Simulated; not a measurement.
# Zn: a trial structure relaxed, part 2 of 4

Aim: relax Zn from this start, graphite type (P6_3/mmc, No. 194), and see where it ends.

DFT PBE, scalar-relativistic, plane waves, PAW. The steps go on from the part before.

### 3 Coarse relaxation (candidate A)

File input.yaml:

```yaml
crystal:
  lattice:
    - [3.0268385533, 0.0, 0.0]
    - [-1.5134192767, 2.6213190803, 0.0]
    - [0.0, 0.0, 8.2438285802]
  atoms:
    - { symbol: Zn, position: [0.0, 0.0, 0.25] }
    - { symbol: Zn, position: [0.0, 0.0, 0.75] }
    - { symbol: Zn, position: [0.3333333333, 0.6666666667, 0.75] }
    - { symbol: Zn, position: [0.6666666667, 0.3333333333, 0.25] }
basis:
  ecutwfc: 420
kpoints:
  mp_grid: { grid: [6, 6, 2] }
hamiltonian:
  xc: pbe
scf:
  occupations: { method: gaussian, width: 0.1 }
  lower_state_search: "off"
output:
  forces: true
  stress: true
  eigenvalues: true
relax:
  adjacent_minimum: "off"
  f_tol: 0.04
  max_steps: 70
  cell: { stress_tol: 0.4 }
```

Standard output:

```text
Warning: RAYON_NUM_THREADS=1 ignored (pool sized by the plan → 1); use --threads N
Engine: dft, x86_64-unknown-linux-gnu
Pseudopotentials: kind: paw
Pseudopotential: Zn, paw, valence charge 12, recommended cutoff 420 eV (normal), Zn.paw
Functional definition: PBE
  parameter kappa = 0.804
  parameter beta = 0.06672455060314922
  exchange = pbe_x(kappa = kappa, mu = beta*pi^2/3)
  correlation = pbe_c(beta = beta)
Crystal: 4 atoms, lattice volume = 65.409 Å³
Basis set: ecut = 420 eV, 1251 PW (Γ), exchange–correlation on 48×48×120 points (8 copies of the dense FFT grid, shifted against one another)
Bands: 29, of which v1, the nominal top of the filled ones, is band 24 counted from 1 (23 counted from 0)
Symmetry: 24 space group operations
Space group: P63/mmc (ITA 194), of the structure as read, at distance tolerance 4.0e-5 Å
k-points: 14 of 72
Non-local potential: Zn, projectors of the file, l = 0: 2, l = 1: 2, l = 2: 3, l = 3: 1
PAW form: soft (Blöchl's): semilocal exchange-correlation on the pseudo side does not see the compensation charge
PAW one-centre angular grid: Zn, 590 points (default); XC on 64 Gauss nodes
Initial density: superposition of atomic densities (neutral atoms: chi_scale 0, normalization atom), corrected by the library's trained network
Initial wavefunctions: pseudopotential atomic-orbital guess
Functional: x = pbe(κ = 0.804, μ = 0.2195149727645171), c = pbe(β = 0.06672455060314922)
SCF iter   1: F=—  HF=-13252.922296 eV  |F-HF|=—  |Δ(HF+E_count)|=         —  Δρ=7.12e-3  dr2=7.71e-2  ethr=1.77e-3  ⟨swp⟩=6.8  Hψ=2249  notcnv=0
preconditioner: auto → LDOS  [insulator: Δε(μ)=0.245 eV  Ē_g=12.991 eV  σ=0.100 eV  W_gap=0.78  n_scr=24 (ndim 8)  ℏωp=31.8 eV  f_vac=0.194  D(μ)=1.32/eV (n_scr^D=4)  ε∞_Penn≈7.0  β→1.0]
SCF iter   2: F=—  HF=-13252.911124 eV  |F-HF|=—  |Δ(HF+E_count)|=   1.12e-2  Δρ=3.97e-3  dr2=6.99e-3  ethr=1.61e-4  ⟨swp⟩=2.0  Hψ=914  notcnv=0  defer=10
SCF iter   3: F=—  HF=-13252.915437 eV  |F-HF|=—  |Δ(HF+E_count)|=   4.31e-3  Δρ=5.65e-3  dr2=1.05e-2  ethr=1.46e-5  ⟨swp⟩=3.1  Hψ=1044  notcnv=0  defer=10
SCF iter   4: F=—  HF=-13252.909920 eV  |F-HF|=—  |Δ(HF+E_count)|=   5.52e-3  Δρ=8.61e-4  dr2=6.64e-4  ethr=1.46e-5  ⟨swp⟩=2.0  Hψ=851  notcnv=0  defer=10
SCF iter   5: F=—  HF=-13252.909885 eV  |F-HF|=—  |Δ(HF+E_count)|=   3.48e-5  Δρ=1.66e-4  dr2=1.48e-5  ethr=1.38e-6  ⟨swp⟩=2.1  Hψ=695  notcnv=0  defer=10
SCF iter   6: F=—  HF=-13252.909920 eV  |F-HF|=—  |Δ(HF+E_count)|=   3.43e-5  Δρ=1.44e-4  dr2=7.26e-6  ethr=3.08e-8  ⟨swp⟩=2.1  Hψ=736  notcnv=0  defer=10
SCF iter   7: F=-13252.909916 eV  HF=-13252.909916 eV  |F-HF|=1.53e-7  |Δ(HF+E_count)|=   3.85e-6  Δρ=1.38e-5  dr2=3.86e-8  ethr=2.08e-10  ⟨swp⟩=8.9  Hψ=2900  notcnv=0
SCF 1 converged in 7 iterations: F = -13252.909916 eV  dr2 = 3.86e-8
relax step   1: F+E_penalty+E_count = -13252.90991580 eV  Δ(F+E_penalty+E_count) = +0.000e0 eV  max|allowed force component| = 1.480e-16 eV/Å  Δτ_max = 0.0000 Å  P = +139.127 GPa  Ω = 65.409 Å³  (7 SCF iters, dr2 threshold 1.00e-7 eV, accepted)
Crystal: 4 atoms, lattice volume = 71.936 Å³
Basis set: ecut = 420 eV, 1407 PW (Γ), exchange–correlation on 48×48×120 points (8 copies of the dense FFT grid, shifted against one another)
Initial density: handed on by an earlier stage of this run
Initial wavefunctions: those handed on with the density
iter 1 solved again at ethr=7.24e-5 eV; its pass at ethr=3.10e-3 eV (dr2=3.47e-2 eV) is discarded
SCF iter   1: F=—  HF=-13259.909035 eV  |F-HF|=—  |Δ(HF+E_count)|=         —  Δρ=6.23e-3  dr2=3.47e-2  ethr=7.24e-5  ⟨swp⟩=1.1  Hψ=2423  notcnv=0
preconditioner: auto → LDOS  [insulator: Δε(μ)=0.269 eV  Ē_g=12.162 eV  σ=0.100 eV  W_gap=0.60  n_scr=24 (ndim 8)  ℏωp=30.3 eV  f_vac=0.161  D(μ)=1.69/eV (n_scr^D=4)  ε∞_Penn≈7.2  β→1.0]
SCF iter   2: F=—  HF=-13259.899303 eV  |F-HF|=—  |Δ(HF+E_count)|=   9.73e-3  Δρ=2.05e-3  dr2=1.92e-3  ethr=7.23e-5  ⟨swp⟩=2.0  Hψ=812  notcnv=0
SCF iter   3: F=—  HF=-13259.900735 eV  |F-HF|=—  |Δ(HF+E_count)|=   1.43e-3  Δρ=2.07e-3  dr2=1.49e-3  ethr=3.99e-6  ⟨swp⟩=2.0  Hψ=818  notcnv=0
SCF iter   4: F=—  HF=-13259.901618 eV  |F-HF|=—  |Δ(HF+E_count)|=   8.83e-4  Δρ=2.11e-3  dr2=1.80e-3  ethr=3.10e-6  ⟨swp⟩=3.0  Hψ=973  notcnv=0  defer=2
SCF iter   5: F=—  HF=-13259.900441 eV  |F-HF|=—  |Δ(HF+E_count)|=   1.18e-3  Δρ=5.24e-5  dr2=1.12e-6  ethr=3.10e-6  ⟨swp⟩=2.0  Hψ=770  notcnv=0  defer=2
SCF iter   6: F=—  HF=-13259.900381 eV  |F-HF|=—  |Δ(HF+E_count)|=   6.02e-5  Δρ=1.60e-5  dr2=8.89e-8  ethr=8.33e-10  ⟨swp⟩=8.6  Hψ=2274  notcnv=0
SCF iter   7: F=-13259.900381 eV  HF=-13259.900381 eV  |F-HF|=7.59e-8  |Δ(HF+E_count)|=   9.69e-8  Δρ=1.06e-5  dr2=4.50e-8  ethr=1.85e-10  ⟨swp⟩=3.1  Hψ=1805  notcnv=0
SCF 2 converged in 7 iterations: F = -13259.900381 eV  dr2 = 4.50e-8
relax step   2: F+E_penalty+E_count = -13259.90038074 eV  Δ(F+E_penalty+E_count) = -6.990e0 eV  max|allowed force component| = 2.359e-16 eV/Å  Δτ_max = 0.0000 Å  P = +92.713 GPa  Ω = 71.936 Å³  energy of the carried Pulay correction = -8.768e-3 eV  (7 SCF iters, dr2 threshold 4.00e-7 eV, accepted)
Crystal: 4 atoms, lattice volume = 78.621 Å³
Basis set: ecut = 420 eV, 1563 PW (Γ), exchange–correlation on 48×48×120 points (8 copies of the dense FFT grid, shifted against one another)
iter 1 solved again at ethr=4.39e-5 eV; its pass at ethr=3.10e-3 eV (dr2=2.11e-2 eV) is discarded
SCF iter   1: F=—  HF=-13264.798885 eV  |F-HF|=—  |Δ(HF+E_count)|=         —  Δρ=5.79e-3  dr2=2.17e-2  ethr=4.39e-5  ⟨swp⟩=2.3  Hψ=2695  notcnv=0
preconditioner: auto → LDOS  [insulator: Δε(μ)=0.539 eV  Ē_g=11.395 eV  σ=0.100 eV  W_gap=0.80  n_scr=24 (ndim 8)  ℏωp=29.0 eV  f_vac=0.166  D(μ)=1.23/eV (n_scr^D=4)  ε∞_Penn≈7.5  β→1.0]
SCF iter   2: F=—  HF=-13264.794115 eV  |F-HF|=—  |Δ(HF+E_count)|=   4.77e-3  Δρ=5.10e-3  dr2=1.21e-2  ethr=4.39e-5  ⟨swp⟩=2.0  Hψ=812  notcnv=0
SCF iter   3: F=—  HF=-13264.792192 eV  |F-HF|=—  |Δ(HF+E_count)|=   1.92e-3  Δρ=1.81e-3  dr2=1.44e-3  ethr=2.52e-5  ⟨swp⟩=2.0  Hψ=856  notcnv=0
SCF iter   4: F=—  HF=-13264.791094 eV  |F-HF|=—  |Δ(HF+E_count)|=   1.10e-3  Δρ=3.25e-4  dr2=4.76e-5  ethr=3.00e-6  ⟨swp⟩=2.1  Hψ=766  notcnv=0
SCF iter   5: F=—  HF=-13264.791065 eV  |F-HF|=—  |Δ(HF+E_count)|=   2.93e-5  Δρ=1.12e-4  dr2=7.38e-6  ethr=9.91e-8  ⟨swp⟩=2.1  Hψ=730  notcnv=0
SCF iter   6: F=—  HF=-13264.791067 eV  |F-HF|=—  |Δ(HF+E_count)|=   2.22e-6  Δρ=2.67e-5  dr2=4.07e-7  ethr=1.54e-8  ⟨swp⟩=2.0  Hψ=732  notcnv=0
SCF iter   7: F=-13264.791067 eV  HF=-13264.791067 eV  |F-HF|=4.15e-7  |Δ(HF+E_count)|=   6.94e-8  Δρ=2.45e-5  dr2=2.80e-7  ethr=8.33e-10  ⟨swp⟩=8.4  Hψ=2241  notcnv=0
SCF 3 converged in 7 iterations: F = -13264.791067 eV  dr2 = 2.80e-7
relax step   3: F+E_penalty+E_count = -13264.79106703 eV  Δ(F+E_penalty+E_count) = -4.891e0 eV  max|allowed force component| = 3.701e-17 eV/Å  Δτ_max = 0.0000 Å  P = +60.609 GPa  Ω = 78.621 Å³  energy of the carried Pulay correction = -1.694e-2 eV  (7 SCF iters, dr2 threshold 4.00e-7 eV, accepted)
[... from here on, the SCF cycles and remarks between the steps are left out ...]
relax step   4: F+E_penalty+E_count = -13268.11105209 eV  Δ(F+E_penalty+E_count) = -3.320e0 eV  max|allowed force component| = 1.480e-16 eV/Å  Δτ_max = 0.0000 Å  P = +37.370 GPa  Ω = 85.587 Å³  energy of the carried Pulay correction = -2.471e-2 eV  (6 SCF iters, dr2 threshold 4.00e-7 eV, accepted)
relax step   5: F+E_penalty+E_count = -13270.19533107 eV  Δ(F+E_penalty+E_count) = -2.084e0 eV  max|allowed force component| = 1.434e-16 eV/Å  Δτ_max = 0.0000 Å  P = +20.799 GPa  Ω = 92.541 Å³  energy of the carried Pulay correction = -3.181e-2 eV  (7 SCF iters, dr2 threshold 4.00e-7 eV, accepted)
relax step   6: F+E_penalty+E_count = -13271.33283789 eV  Δ(F+E_penalty+E_count) = -1.138e0 eV  max|allowed force component| = 1.203e-16 eV/Å  Δτ_max = 0.0000 Å  P = +7.279 GPa  Ω = 97.820 Å³  energy of the carried Pulay correction = -3.687e-2 eV  (7 SCF iters, dr2 threshold 4.00e-7 eV, accepted)
relax step   7: F+E_penalty+E_count = -13271.69682769 eV  Δ(F+E_penalty+E_count) = -3.640e-1 eV  max|allowed force component| = 1.897e-16 eV/Å  Δτ_max = 0.0000 Å  P = +1.242 GPa  Ω = 96.980 Å³  energy of the carried Pulay correction = -3.624e-2 eV  (6 SCF iters, dr2 threshold 4.00e-7 eV, accepted)
relax step   8: F+E_penalty+E_count = -13271.93691835 eV  Δ(F+E_penalty+E_count) = -2.401e-1 eV  max|allowed force component| = 2.082e-16 eV/Å  Δτ_max = 0.0000 Å  P = -0.539 GPa  Ω = 93.487 Å³  energy of the carried Pulay correction = -3.308e-2 eV  (6 SCF iters, dr2 threshold 4.00e-7 eV, accepted)
relax step   9: F+E_penalty+E_count = -13272.18197983 eV  Δ(F+E_penalty+E_count) = -2.451e-1 eV  max|allowed force component| = 1.110e-16 eV/Å  Δτ_max = 0.0000 Å  P = -1.651 GPa  Ω = 89.077 Å³  energy of the carried Pulay correction = -2.885e-2 eV  (6 SCF iters, dr2 threshold 4.00e-7 eV, accepted)
relax step  10: F+E_penalty+E_count = -13272.40488251 eV  Δ(F+E_penalty+E_count) = -2.229e-1 eV  max|allowed force component| = 2.452e-16 eV/Å  Δτ_max = 0.0000 Å  P = -2.311 GPa  Ω = 84.205 Å³  energy of the carried Pulay correction = -2.387e-2 eV  (7 SCF iters, dr2 threshold 4.00e-7 eV, accepted)
relax step  11: F+E_penalty+E_count = -13272.61962734 eV  Δ(F+E_penalty+E_count) = -2.147e-1 eV  max|allowed force component| = 1.156e-16 eV/Å  Δτ_max = 0.0000 Å  P = -1.876 GPa  Ω = 79.121 Å³  energy of the carried Pulay correction = -1.830e-2 eV  (8 SCF iters, dr2 threshold 4.00e-7 eV, accepted)
relax step  12: F+E_penalty+E_count = -13272.82997498 eV  Δ(F+E_penalty+E_count) = -2.103e-1 eV  max|allowed force component| = 1.989e-16 eV/Å  Δτ_max = 0.0000 Å  P = -1.229 GPa  Ω = 74.046 Å³  energy of the carried Pulay correction = -1.234e-2 eV  (7 SCF iters, dr2 threshold 4.00e-7 eV, accepted)
relax step  13: F+E_penalty+E_count = -13272.84128284 eV  Δ(F+E_penalty+E_count) = -1.131e-2 eV  max|allowed force component| = 1.272e-16 eV/Å  Δτ_max = 0.0000 Å  P = +0.957 GPa  Ω = 68.902 Å³  energy of the carried Pulay correction = -5.827e-3 eV  (7 SCF iters, dr2 threshold 4.00e-7 eV, accepted)
relax step  14: F+E_penalty+E_count = -13272.86808820 eV  Δ(F+E_penalty+E_count) = -2.681e-2 eV  max|allowed force component| = 1.619e-16 eV/Å  Δτ_max = 0.0000 Å  P = -0.035 GPa  Ω = 70.854 Å³  energy of the carried Pulay correction = -8.353e-3 eV  (6 SCF iters, dr2 threshold 4.00e-7 eV, accepted)
relax step  15: F+E_penalty+E_count = -13273.74114335 eV  Δ(F+E_penalty+E_count) = -8.731e-1 eV  max|allowed force component| = 1.735e-16 eV/Å  Δτ_max = 0.0000 Å  P = +14.258 GPa  Ω = 70.854 Å³  stress off target by 2.09e1 GPa  SCF on the basis re-selected at this cell (its energy is not comparable with the rows above)  (10 SCF iters)
relax step  16: F+E_penalty+E_count = -13274.25658645 eV  Δ(F+E_penalty+E_count) = -5.154e-1 eV  max|allowed force component| = 1.480e-16 eV/Å  Δτ_max = 0.0000 Å  P = +6.844 GPa  Ω = 76.536 Å³  energy of the carried Pulay correction = -4.204e-3 eV  (8 SCF iters, dr2 threshold 4.00e-7 eV, accepted)
relax step  17: F+E_penalty+E_count = -13274.44670958 eV  Δ(F+E_penalty+E_count) = -1.901e-1 eV  max|allowed force component| = 1.110e-16 eV/Å  Δτ_max = 0.0000 Å  P = +2.323 GPa  Ω = 82.219 Å³  energy of the carried Pulay correction = -1.055e-2 eV  (8 SCF iters, dr2 threshold 4.00e-7 eV, accepted)
relax step  18: F+E_penalty+E_count = -13274.47668708 eV  Δ(F+E_penalty+E_count) = -2.998e-2 eV  max|allowed force component| = 2.220e-16 eV/Å  Δτ_max = 0.0000 Å  P = +0.246 GPa  Ω = 86.783 Å³  energy of the carried Pulay correction = -1.594e-2 eV  (7 SCF iters, dr2 threshold 4.00e-7 eV, accepted)
Basis set: ecut = 420 eV, 1681 PW (Γ), exchange–correlation on 60×60×80 points (8 copies of the dense FFT grid, shifted against one another)
iter 1 solved again at ethr=2.91e-6 eV; its pass at ethr=3.10e-3 eV (dr2=1.40e-3 eV) is discarded
SCF iter   1: F=—  HF=-13274.457764 eV  |F-HF|=—  |Δ(HF+E_count)|=         —  Δρ=2.07e-3  dr2=1.40e-4  ethr=2.91e-6  ⟨swp⟩=2.1  Hψ=2549  notcnv=0
preconditioner: auto → Resta (q_TF=auto, 2.472 Å⁻¹)  ε∞=9.6  [insulator: Δε(μ)=0.169 eV  Ē_g=9.439 eV  σ=0.100 eV  W_gap=0.55  n_scr=22 (ndim 8)  ℏωp=27.6 eV  f_vac=0.005  D(μ)=4.18/eV (n_scr^D=40)  ε∞_Penn≈9.6]
SCF iter   2: F=—  HF=-13274.482575 eV  |F-HF|=—  |Δ(HF+E_count)|=   2.48e-2  Δρ=1.04e-3  dr2=2.31e-5  ethr=2.92e-7  ⟨swp⟩=2.0  Hψ=723  notcnv=0
SCF iter   3: F=—  HF=-13274.490284 eV  |F-HF|=—  |Δ(HF+E_count)|=   7.71e-3  Δρ=2.49e-4  dr2=6.24e-6  ethr=4.82e-8  ⟨swp⟩=2.0  Hψ=742  notcnv=0
SCF iter   4: F=—  HF=-13274.490585 eV  |F-HF|=—  |Δ(HF+E_count)|=   3.01e-4  Δρ=8.74e-5  dr2=7.55e-7  ethr=1.30e-8  ⟨swp⟩=2.0  Hψ=736  notcnv=0
SCF iter   5: F=—  HF=-13274.490635 eV  |F-HF|=—  |Δ(HF+E_count)|=   4.99e-5  Δρ=1.42e-5  dr2=2.02e-7  ethr=1.57e-9  ⟨swp⟩=1.5  Hψ=415  notcnv=0
SCF iter   6: F=—  HF=-13274.490635 eV  |F-HF|=—  |Δ(HF+E_count)|=   5.80e-7  Δρ=6.47e-6  dr2=8.06e-8  ethr=4.20e-10  ⟨swp⟩=1.0  Hψ=406  notcnv=0
SCF iter   7: F=—  HF=-13274.490635 eV  |F-HF|=—  |Δ(HF+E_count)|=   8.23e-9  Δρ=4.17e-6  dr2=3.52e-8  ethr=1.68e-10  ⟨swp⟩=1.0  Hψ=406  notcnv=0
SCF iter   8: F=-13274.490636 eV  HF=-13274.490636 eV  |F-HF|=2.56e-10  |Δ(HF+E_count)|=   6.00e-9  Δρ=8.91e-7  dr2=1.35e-9  ethr=5.33e-12  ⟨swp⟩=2.8  Hψ=1686  notcnv=0
SCF 19 converged in 8 iterations: F = -13274.490636 eV  dr2 = 1.35e-9
relax step  19: F+E_penalty+E_count = -13274.49063551 eV  Δ(F+E_penalty+E_count) = -1.395e-2 eV  max|allowed force component| = 2.267e-16 eV/Å  Δτ_max = 0.0000 Å  P = +0.309 GPa  Ω = 86.783 Å³  stress off target by 3.78e-1 GPa  SCF on the basis re-selected at this cell (its energy is not comparable with the rows above)  (8 SCF iters)
basis re-selected at this cell: Δ(F+E_penalty+E_count) = -1.395e-2 eV, ΔP = +0.063 GPa vs the last step (what re-selecting the basis moved, of the pressure what is left beyond the Pulay correction that the steps carried, after the strain that the cell walked since its last selection, with what the two solves' SCF thresholds leave and, on support functions, any second-order correction that the steps lacked; it is no measure of the basis error at this ecutwfc). The dense FFT grid was sized anew with the basis: this SCF ran on 30×30×40 points, the steps before it on 27×27×36, so part of this shift can come from that change (see relax.cell in the input reference). This SCF's stress stands 3.78e-1 GPa from its target on what of the cell is left free (relax.cell.stress_tol is 4.00e-1 GPa) and its largest allowed force component is 2.27e-16 eV/Å (relax.f_tol is 4.00e-2 eV/Å): within both
SCF converged after 8 iterations
Free energy (F): -13274.490636 eV
Harris-Foulkes:  -13274.490636 eV  (|F-HF|=2.56e-10)
Internal energy: -13274.469843 eV  (E = F + TS)
E sigma→0 (E₀):  -13274.480239 eV
Entropy (-TS):   -0.020792 eV (-5.198 meV/atom)
Fermi energy:    6.308163 eV
--- Per-component energies (eV) ---
  E_band       = -2.644881
  E_kinetic    = 520.139699
  E_local      = -7379.853483  (includes V_loc(G=0)·N_el)
  E_nonlocal   = 2442.728276
  E_hartree    = 3092.648463
  E_xc         = -547.166607
  E_vxc        = -204.927065  (∫ρ·V_xc dr)
  E_paw        = -7298.523874  (= ΣΔE_a)
  E_vpaw       = -1566.029774  (= ΣTr[D̂ρ^β])
  E_aug_tail   = -0.001317  (compensation charges beyond the density's cutoff)
  E_ewald      = -4104.440999
  E_smearing   = -0.020792  (= −TS)
  E_closure    = -0.000000  (closes the sum)
  Σ components = -13274.490636   (vs F -13274.490636, Δ=0.00e0)
--- Forces (eV/Å), atoms counted from 1 ---
  atom   1  Zn     0.00000000     0.00000000    -0.00000000
  atom   2  Zn    -0.00000000    -0.00000000     0.00000000
  atom   3  Zn     0.00000000     0.00000000    -0.00000000
  atom   4  Zn    -0.00000000    -0.00000000     0.00000000
  max |Σ_I F_I| component: 3.70e-17 eV/Å
--- Stress (GPa, compression-positive) ---
        0.378093      -0.000000      -0.000000
        0.000000       0.378093      -0.000000
       -0.000000      -0.000000       0.172107
  P = ⅓ Tr σ = 0.3094 GPa (3.094 kbar)
--- Band table (eV; the first three rows and the last of 14) ---
  k-point 0: bands = ["-1.7059", "-1.2215", "-1.1719", "-1.0051", "-1.0051", "-0.8910", "-0.8910", "-0.8686", "-0.8686", "-0.7150", "-0.7150", "-0.6408", "-0.6408", "-0.6133", "-0.6133", "-0.4119", "-0.3598", "-0.3598", "-0.3521", "-0.3521", "-0.1667", "3.2935", "4.4125", "8.8530", "8.8530", "9.9507", "10.1788", "10.1788", "11.9266"]
  k-point 1: bands = ["-1.2625", "-1.2625", "-0.9006", "-0.9006", "-0.9006", "-0.9006", "-0.8471", "-0.8471", "-0.8471", "-0.8471", "-0.6029", "-0.6029", "-0.6029", "-0.6029", "-0.4593", "-0.4593", "-0.3796", "-0.3796", "-0.3796", "-0.3796", "-0.0176", "-0.0176", "9.7861", "9.7861", "9.7861", "9.7861", "9.8153", "9.8153", "11.0731"]
  k-point 2: bands = ["-1.4600", "-1.2145", "-1.1382", "-1.0395", "-1.0155", "-1.0051", "-0.9936", "-0.9460", "-0.9432", "-0.6994", "-0.6738", "-0.5559", "-0.5114", "-0.5019", "-0.4694", "-0.4435", "-0.3837", "-0.3801", "-0.3506", "-0.3164", "-0.1575", "3.4769", "4.7807", "6.4040", "7.8606", "8.8422", "10.7289", "11.4044", "12.1731"]
  k-point 13: bands = ["-1.2930", "-1.2930", "-1.0495", "-1.0495", "-1.0096", "-1.0096", "-0.9604", "-0.9604", "-0.7157", "-0.7157", "-0.6806", "-0.6806", "-0.4692", "-0.4692", "-0.3877", "-0.3877", "-0.3029", "-0.3029", "-0.0425", "-0.0425", "2.7390", "2.7390", "3.3341", "3.3341", "5.1296", "5.1296", "12.6350", "12.6350", "13.0099"]
--- Relaxed structure (17 steps of the walk, 17 accepted, 2 SCFs on fresh bases) ---
  F+E_penalty+E_count = -13274.49063551 eV   max|allowed force component| = 2.267e-16 eV/Å   (the final SCF, on the basis selected at the relaxed cell)
  cell:  # Å, volume = 86.7828 Å³
    - [4.290894835013846, 4.0923208597909266e-11, 0.0]
    - [-2.1454474175423637, 3.7160239320689668, 0.0]
    - [0.0, 0.0, 5.442609517008579]
  atoms:
    - { symbol: Zn, position: [1.6316343438137473e-33, -7.347178597655266e-34, 0.24999999999999997] }
    - { symbol: Zn, position: [-1.5296294589009943e-33, 8.326802410640779e-34, 0.7499999999999999] }
    - { symbol: Zn, position: [0.33333333333333326, 0.6666666666666666, 0.7499999999999999] }
    - { symbol: Zn, position: [0.6666666666666667, 0.33333333333333326, 0.24999999999999997] }
```

Run time: 51 s. Hardware: 1 thread of an x86-64 CPU, shared host; peak memory 0.5 GiB.

Relaxation path:

| step | E - E(step 1) (eV/cell) | largest force component (eV/Å) | pressure (GPa) | volume (Å³) |
| --- | --- | --- | --- | --- |
| 1 | 0.0000 | 0.0000 | 139.13 | 65.41 |
| 2 | -6.9905 | 0.0000 | 92.71 | 71.94 |
| 3 | -11.8812 | 0.0000 | 60.61 | 78.62 |
| 4 | -15.2011 | 0.0000 | 37.37 | 85.59 |
| 5 | -17.2854 | 0.0000 | 20.80 | 92.54 |
| 6 | -18.4229 | 0.0000 | 7.28 | 97.82 |
| 7 | -18.7869 | 0.0000 | 1.24 | 96.98 |
| 8 | -19.0270 | 0.0000 | -0.54 | 93.49 |
| 9 | -19.2721 | 0.0000 | -1.65 | 89.08 |
| 10 | -19.4950 | 0.0000 | -2.31 | 84.20 |
| 11 | -19.7097 | 0.0000 | -1.88 | 79.12 |
| 12 | -19.9201 | 0.0000 | -1.23 | 74.05 |
| 13 | -19.9314 | 0.0000 | 0.96 | 68.90 |
| 14 | -19.9582 | 0.0000 | -0.03 | 70.85 |
| 15 | -20.8312 | 0.0000 | 14.26 | 70.85 |
| 16 | -21.3467 | 0.0000 | 6.84 | 76.54 |
| 17 | -21.5368 | 0.0000 | 2.32 | 82.22 |
| 18 | -21.5668 | 0.0000 | 0.25 | 86.78 |
| 19 | -21.5807 | 0.0000 | 0.31 | 86.78 |

Step 1 is the start. Steps 15, 19 each repeat the geometry before them on a plane-wave basis chosen anew, so the energy can jump there without any move.

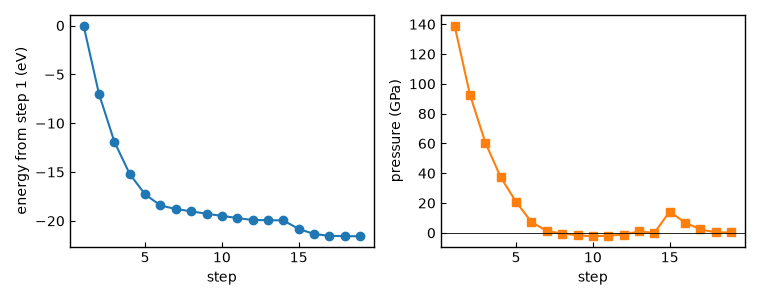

Energy and pressure along the relaxation.

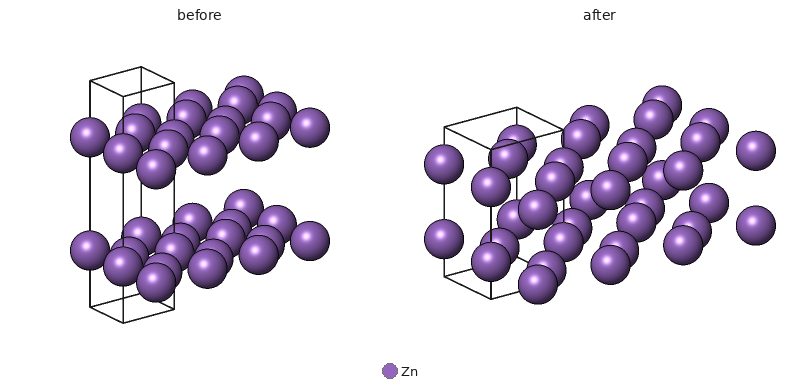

The structure before (left) and after (right) the relaxation, drawn at the same scale.

|  | before | after | change |
| --- | --- | --- | --- |
| a (Å) | 3.027 | 4.291 | +41.8 % |
| b (Å) | 3.027 | 4.291 | +41.8 % |
| c (Å) | 8.244 | 5.443 | -34.0 % |
| volume (Å³/atom) | 16.35 | 21.70 | +32.7 % |
| shortest distance (Å) | 1.748 | 2.477 | +41.8 % |
| space group (0.01 Å) | P6_3/mmc | P6_3/mmc | same |

Forces and stress were held to the start's 24 operations: a distortion of lower symmetry was not tested.

[end of part 2 of 4]
